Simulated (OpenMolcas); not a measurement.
# H2O (water), step by step

We compute a series of 9 runs (HF/3-21G, CASSCF(8,6)/3-21G, CASPT2(8,6)/3-21G, CASPT2[IPEA 0](8,6)/3-21G, SC-NEVPT2(8,6)/3-21G, PC-NEVPT2(8,6)/3-21G, MC-PDFT[tPBE](8,6)/3-21G, MRCI(8,6)/3-21G, and more) of H2O (water). 

The calculation is run with OpenMolcas 26.06.

**1. The molecule**

The species is H2O (3 atoms), meant as a singlet with charge 0. SMILES: `O`. The O1–H2 distance was set to 2.399 Å, away from the relaxed value. At this shape a bond of the SMILES string is far longer than usual.

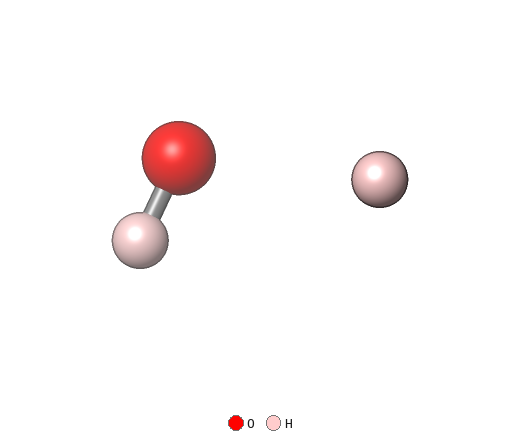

The structure, seen from a chosen angle (oxygen red, hydrogen pink).

**2. The energy at HF/3-21G (run 1)**

The input, step1.input:

```
* H2O Hartree-Fock
>>> EXPORT MOLCAS_PRINT=2

&GATEWAY
 BasLib = $CurrDir
 Coord
 3
 angstrom
 O       -1.456499      -0.322099      -0.824449
 H        0.466500       0.548400       0.315300
 H       -1.317599      -1.270899      -0.858549
 Basis = 3-21G
 Group = NoSym

&SEWARD

&SCF
 PrOrbitals = 1 1
```

The basis set 3-21G is read from a file made from the Basis Set Exchange's data (not shown).

The run is started by

```
$ export MOLCAS_MEM=1860
$ pymolcas step1.input > step1.log
```

The program printed:

```text
--- Start Module: gateway ---
[...]
--- Stop Module: gateway /rc=_RC_ALL_IS_WELL_ ---
--- Start Module: seward ---
[...]
      Basis functions           13
--- Stop Module: seward /rc=_RC_ALL_IS_WELL_ ---
--- Start Module: scf ---
[...]
       Convergence after  11 Iterations
[...]
::    Total SCF energy                                -75.2994504364
[...]
      Total spin, S                                     0.0000000000
[...]
      Total electronic charge=   10.000000
      Total            charge=   -0.000000
[...]
      Dipole Moment (debye):
      Origin of the operator (angstrom)=   -1.3411   -0.3265   -0.7626
                   X=  1.0661E+00               Y= -1.6490E+00               Z=  3.8656E-01           Total=  2.0013E+00
      Quadrupole Moment (debye*angstrom):
[...]
--- Stop Module: scf /rc=_RC_ALL_IS_WELL_ ---
[...]
```

Wall time 1.8 s (1 thread of Arm Neoverse V1, shared host); peak memory 0.37 GiB.

**3. The energy at CASSCF(8,6)/3-21G (run 2)**

The input, step2.input:

```
* H2O CASSCF
>>> EXPORT MOLCAS_PRINT=2
&GATEWAY
BASLIB=$CurrDir
COORD
3
angstrom
O       -1.456499      -0.322099      -0.824449
H        0.466500       0.548400       0.315300
H       -1.317599      -1.270899      -0.858549
BASIS=3-21G
GROUP=NoSym
&SEWARD
&RASSCF
FILEORB=$CurrDir/step1.ScfOrb
SPIN=1
NACTEL=8 0 0
INACTIVE=1
RAS2=6
ORBLISTING=Nothing
ORBAPPEAR=Compact
```

The basis set 3-21G is read from a file made from the Basis Set Exchange's data (not shown).

The run is started by

```
$ export MOLCAS_MEM=1860
$ pymolcas step2.input > step2.log
```

The program printed:

```text
--- Start Module: gateway ---
[...]
--- Stop Module: gateway /rc=_RC_ALL_IS_WELL_ ---
--- Start Module: seward ---
[...]
      Basis functions           13
--- Stop Module: seward /rc=_RC_ALL_IS_WELL_ ---
--- Start Module: rasscf ---
[...]
      Number of active orbitals                  6
[...]
      Spin quantum number                      0.0
[...]
      Active orbitals                            6
[...]
      Number of CSFs                           105
[...]
      Number of root(s) required                 1
[...]
      Convergence after 10 iterations
[...]
      printout of CI-coefficients larger than  0.05 for root  1
      energy=     -75.497011
      conf/sym  111111     Coeff  Weight
             1  222200  -0.80605 0.64972
             3  222020   0.58045 0.33692
            52  202202   0.08418 0.00709
            54  202022  -0.06287 0.00395
      Natural orbitals and occupation numbers for root  1
      sym 1:   1.999069   1.976422   1.999581   1.316189   0.684094   0.024645
      ************************************************************************************************************************
      *                                                    Final results                                                     *
[...]
::    RASSCF root number  1 Total energy:    -75.49701078
[...]
      Total electronic charge=   10.000000
      Total            charge=   -0.000000
[...]
      Dipole Moment (debye):
      Origin of the operator (angstrom)=   -1.3411   -0.3265   -0.7626
                   X=  3.1937E-01               Y= -1.8218E+00               Z= -3.7007E-02           Total=  1.8500E+00
      Quadrupole Moment (debye*angstrom):
[...]
--- Stop Module: rasscf /rc=_RC_ALL_IS_WELL_ ---
[...]
```

Wall time 2 s (1 thread of Arm Neoverse V1, shared host); peak memory 0.37 GiB.

Run 3 isn't shown in full; the table further down has it.

**4. A single-point energy at CASPT2[IPEA 0](8,6)/3-21G (run 4)**

The input, step4.input:

```
* H2O CASPT2
>>> EXPORT MOLCAS_PRINT=2

&GATEWAY
  BasLib
  $CurrDir
  Coord
  3
  angstrom
  O       -1.456499      -0.322099      -0.824449
  H        0.466500       0.548400       0.315300
  H       -1.317599      -1.270899      -0.858549
  Basis
  3-21G
  Group
  NoSym

&SEWARD

&RASSCF
  FileOrb
  $CurrDir/step2.RasOrb
  Spin
  1
  Nactel
  8 0 0
  Inactive
  1
  Ras2
  6
  OrbListing
  Nothing
  OrbAppear
  Compact

&CASPT2
  IPEA
  0
  Imaginary
  0.1
  Frozen
  1
```

The basis set 3-21G is read from a file made from the Basis Set Exchange's data (not shown).

The run is started by

```
$ export MOLCAS_MEM=1860
$ pymolcas step4.input > step4.log
```

The program printed:

```text
--- Start Module: gateway ---
[...]
--- Stop Module: gateway /rc=_RC_ALL_IS_WELL_ ---
[...]
      Basis functions           13
[...]
--- Start Module: rasscf ---
[...]
      Number of active orbitals                  6
[...]
      Spin quantum number                      0.0
[...]
      Active orbitals                            6
[...]
      Number of CSFs                           105
[...]
      Number of root(s) required                 1
[...]
      Convergence after  4 iterations
[...]
      printout of CI-coefficients larger than  0.05 for root  1
      energy=     -75.497011
      conf/sym  111111     Coeff  Weight
             1  222200  -0.80605 0.64972
             3  222020   0.58045 0.33692
            52  202202   0.08418 0.00709
            54  202022  -0.06287 0.00395
      Natural orbitals and occupation numbers for root  1
      sym 1:   1.999069   1.976422   1.999581   1.316188   0.684095   0.024645
      ************************************************************************************************************************
      *                                                    Final results                                                     *
[...]
::    RASSCF root number  1 Total energy:    -75.49701078
[...]
      Total electronic charge=   10.000000
      Total            charge=   -0.000000
[...]
      Dipole Moment (debye):
      Origin of the operator (angstrom)=   -1.3411   -0.3265   -0.7626
                   X=  3.1937E-01               Y= -1.8218E+00               Z= -3.7007E-02           Total=  1.8500E+00
      Quadrupole Moment (debye*angstrom):
[...]
--- Stop Module: rasscf /rc=_RC_ALL_IS_WELL_ ---
--- Start Module: caspt2 ---
[...]
 ###    WARNING: User changed nr of frozen orbitals.                         ###
 ###############################################################################
[...]
      E2 (Variational):          -0.0652798942
      Total energy:             -75.5622906703
[...]
      Reference weight:           0.98603
[...]
::    CASPT2 Root  1     Total energy:    -75.56229067
[...]
--- Stop Module: caspt2 /rc=_RC_ALL_IS_WELL_ ---
[...]
```

Wall time 1.9 s (1 thread of Arm Neoverse V1, shared host); peak memory 0.37 GiB.

Runs 5 to 8 aren't shown in full; the table further down has their settings and results.

**5. The energy at MRACPF(8,6)/3-21G (run 9)**

The input, step9.input:

```
&GATEWAY
 BasLib = $CurrDir
 Coord
 3
 angstrom
 O       -1.456499      -0.322099      -0.824449
 H        0.466500       0.548400       0.315300
 H       -1.317599      -1.270899      -0.858549
 Basis = 3-21G
 Group = NoSym

&SEWARD

&RASSCF
 FileOrb = $CurrDir/step2.RasOrb
 Spin = 1
 Nactel = 8 0 0
 Inactive = 1
 Ras2 = 6
 OrbListing = Nothing
 OrbAppear = Compact

&MOTRA
 LumOrb
 Frozen = 1

&GUGA
 Electrons = 8
 Spin = 1
 Inactive = 0
 Active = 6
 CIAll = 1

&MRCI
 ACPF
```

The basis set 3-21G is read from a file made from the Basis Set Exchange's data (not shown).

The run is started by

```
$ export MOLCAS_MEM=1860
$ pymolcas step9.input > step9.log
```

The program printed:

```text
--- Start Module: gateway ---
[...]
--- Stop Module: gateway /rc=_RC_ALL_IS_WELL_ ---
[...]
      Basis functions           13
[...]
      Number of active orbitals                  6
[...]
      Spin quantum number                      0.0
[...]
      Active orbitals                            6
[...]
      Number of CSFs                           105
[...]
      Number of root(s) required                 1
[...]
      Convergence after  4 iterations
[...]
      printout of CI-coefficients larger than  0.05 for root  1
      energy=     -75.497011
      conf/sym  111111     Coeff  Weight
             1  222200  -0.80605 0.64972
             3  222020   0.58045 0.33692
            52  202202   0.08418 0.00709
            54  202022  -0.06287 0.00395
      Natural orbitals and occupation numbers for root  1
      sym 1:   1.999069   1.976422   1.999581   1.316188   0.684095   0.024645
      ************************************************************************************************************************
      *                                                    Final results                                                     *
[...]
::    RASSCF root number  1 Total energy:    -75.49701078
[...]
      Dipole Moment (debye):
      Origin of the operator (angstrom)=   -1.3411   -0.3265   -0.7626
                   X=  3.1937E-01               Y= -1.8218E+00               Z= -3.7007E-02           Total=  1.8500E+00
      Quadrupole Moment (debye*angstrom):
[...]
      *** WARNING: Default frozen orbitals is overwritten by user input.
      *** Default values:   1
[...]
--- Start Module: guga ---
[...]
--- Stop Module: guga /rc=_RC_ALL_IS_WELL_ ---
--- Start Module: mrci ---
[...]
       USE THE DEFAULT ACPF G-VALUE GFAC=  0.25000000000000000
[...]
    MR ACPF CALCULATION.
[...]
            REFERENCE CI ENERGY:   -75.49701078
[...]
        ACPF CORRELATION ENERGY:    -0.06946433
                    ACPF ENERGY:   -75.56647511
[...]
      Total electronic charge=   10.000000
      Total            charge=    0.000000
[...]
  ACPF State   1     Total energy:    -75.56647511
[...]
--- Stop Module: mrci /rc=_RC_ALL_IS_WELL_ ---
[...]
```

Wall time 2.2 s (1 thread of Arm Neoverse V1, shared host); peak memory 0.37 GiB.

**6. The series**

| run | level | active rule | inactive | energy (Eh) | dipole moment (D) of the reference | wall time |
| --- | --- | --- | --- | --- | --- | --- |
| 1 | HF/3-21G | – | – | -75.299450 | 2.00 | 1.8 s |
| 2 | CASSCF(8,6)/3-21G | full valence | 1 | -75.497011 | 1.85 | 2 s |
| 3 | CASPT2(8,6)/3-21G | full valence | 1 | -75.561620 | 1.85 | 1.9 s |
| 4 | CASPT2[IPEA 0](8,6)/3-21G | full valence | 1 | -75.562291 | 1.85 | 1.9 s |
| 5 | SC-NEVPT2(8,6)/3-21G | full valence | 1 | -75.556865 | 1.85 | 1.9 s |
| 6 | PC-NEVPT2(8,6)/3-21G | full valence | 1 | -75.557537 | 1.85 | 2 s |
| 7 | MC-PDFT[tPBE](8,6)/3-21G | full valence | 1 | -75.707041 | 1.85 | 2.1 s |
| 8 | MRCI(8,6)/3-21G | full valence | 1 | -75.565652 | 1.85 | 2.2 s |
| 9 | MRACPF(8,6)/3-21G | full valence | 1 | -75.566475 | 1.85 | 2.2 s |

**7. Results**

```
                                                quantity         value
                  run 9, MRACPF(8,6)/3-21G: total energy  -75.56648 Eh
run 9, MRACPF(8,6)/3-21G: dipole moment (CASSCF density)        1.85 D
```

What this shows: Below the HF energy at the same shape and in the same basis (3-21G): CASSCF(8,6) -197.6 mEh; CASPT2(8,6) -262.2 mEh; CASPT2[IPEA 0](8,6) -262.8 mEh; SC-NEVPT2(8,6) -257.4 mEh; PC-NEVPT2(8,6) -258.1 mEh; MRCI(8,6) -266.2 mEh. Active-space methods hold only the correlation inside their space unless a perturbation or CI step follows. In run 1 a closed-shell determinant meets a far-stretched bond, which it describes badly. All runs together took 18 s, the longest 2.2 s.
